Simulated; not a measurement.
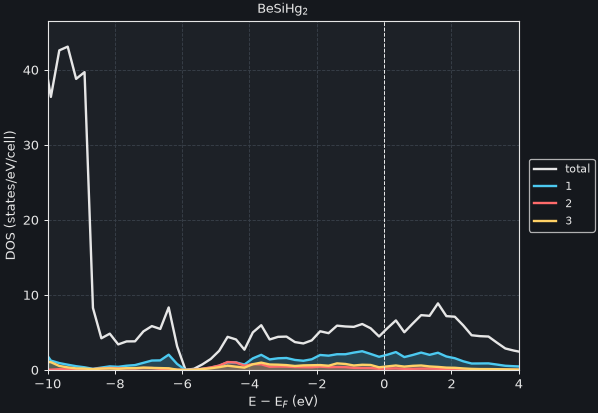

Density of states. Energies are counted from the Fermi level. The partial curves are projected on Löwdin-orthogonalised atomic shells; they sum to less than the total at higher energies, where shells without a projector contribute.

The material is BeSiHg2, space group Pna2_1, 16 atoms in the cell, a structure borrowed from another compound.

DFT with PBE, PAW plane waves, no spin polarisation, 4×4×5 k mesh, 420 eV cutoff, Methfessel-Paxton smearing of 0.018 eV.

> Assign each number in the legend. The candidates: Be 2s, Si 3p, Si 3s.

1 is Si 3p; 2 is Si 3s; 3 is Be 2s.

> What is the density of states at the Fermi level?

It is a metal. The density of states at the Fermi level is about 5 per eV and cell (mean within 0.25 eV), or 0.31 per atom.

The structure was built from a prototype or by substitution, so it need not be a known phase. The atoms aren't at rest in this cell (largest force 4.3 eV/Å), so the relaxed material can differ. The cell is at 67 GPa in this functional. Spin-orbit coupling is left out, which matters for Hg.

Timing: the run behind this (16 atoms in its input) took 3.6 min (wall time) on one thread (processor not recorded). The program was a development build.
